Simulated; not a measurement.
# A thicker film of BN (10-10) from two thinner ones

In a field along its normal an insulating film takes a dipole p. Written as a length, p/(ε₀AE), it should grow by 1 − 1/ε for each ångström added.

**Method.** Plane waves with PAW datasets (the program's set soft_2), PBEsol; wurtzite films relaxed at a bulk in-plane lattice constant near the measured one, then held in weak fields of both signs with a dipole correction (A is the cell's area, E the outer field).

| run | distance between the outer atoms (Å) | p/(ε₀AE) (Å) |
| --- | --- | --- |
| 3 units | 5.001 | 5.950 |
| 4 units | 7.196 | 7.640 |
| 6 units | 11.596 | ? |

Q: Estimate the withheld value from the rows shown.

Two rows fix a line: slope = (7.640 − 5.950) / (7.196 − 5.001) = 0.7699, intercept 2.0998. That slope means ε = 1/(1 − 0.7699) = 4.35. At 11.596 it gives 0.7699 × 11.596 + 2.0998 = 11.028 Å, beyond the rows fitted. Rounding of the rows alone allows about ±0.004 Å there; two rows can't show whether the line holds.

The run itself gives 11.068 Å: a miss of +0.040 Å, or 0.4 % of the value. The length is met to within 1 %, though ε is more sensitive than the length: the two thickest films give ε = 4.53.

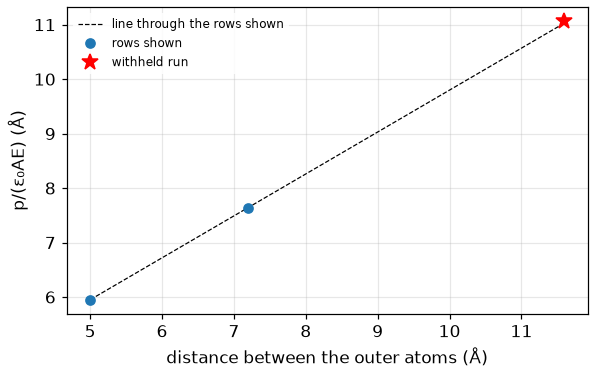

The fit and the withheld run.

**Limits.** This is the electronic response alone. A unit is one step of the cut along the normal (a plane, a pair of planes or a cell), and the layers relax along it, away from their bulk spacing where the functional's lattice constant differs from the one held.

Wall times in the study that this comes from, which may hold more runs than are used here (PBEsol, BN, k-mesh 10×6×1, cutoff 420 eV), all on 4 threads of Intel Xeon 6975P-C (Granite Rapids), shared host:

| run | atoms | runs | wall time |
| --- | --- | --- | --- |
| relaxation of atoms | 12 | 3 | 11 to 18 s each |
| SCF | 12 | 3 | 4 to 4.8 s each |
| relaxation of atoms | 16 | 1 | 30 s |
| SCF | 16 | 3 | 6.7 to 7.8 s each |
| relaxation of atoms | 24 | 3 | 30 to 55 s each |
| SCF and DOS | 24 | 1 | 14 s |
| SCF | 24 | 2 | 16 s each |
